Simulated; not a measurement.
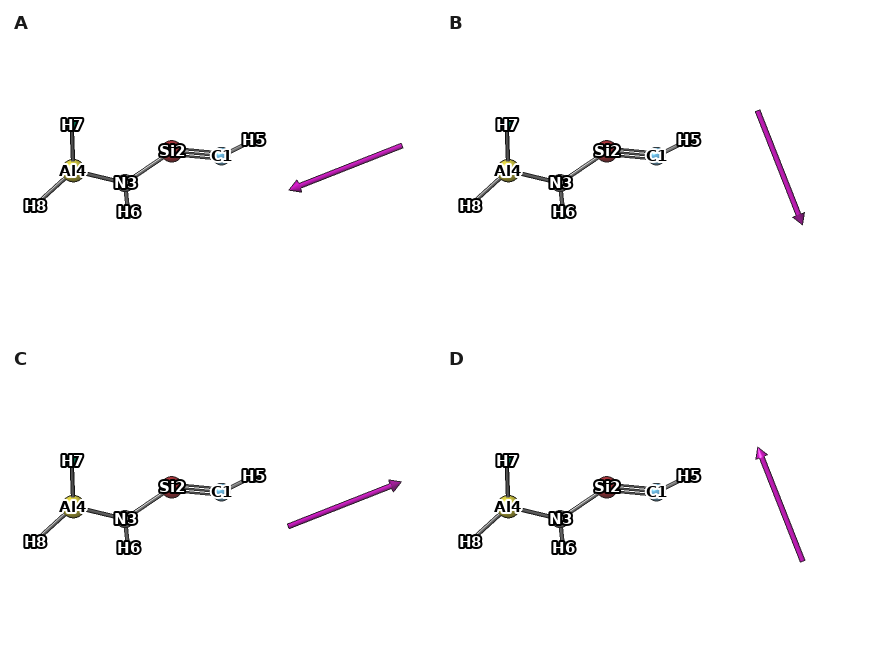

The same molecule four times, each with an arrow. The geometry was computed by an optimisation with PBE0-D4/def2-TZVP. No frequency run is at hand to confirm it as a minimum. Properties computed with RKS PBE0-D4/def2-TZVP.

### Which arrow points along the dipole moment, from the negative to the positive end?

A. The dipole moment is 2.71 D; it points from the side of H5 to the side of H8 (the outermost atoms at the two ends).

Time and hardware: the PBE0-D4/def2-TZVP relaxation behind this (8 atoms in its input) took 1.7 min of wall time on 2 threads of Arm Neoverse V1. The host was shared, so the time is rough. The program was a development build.
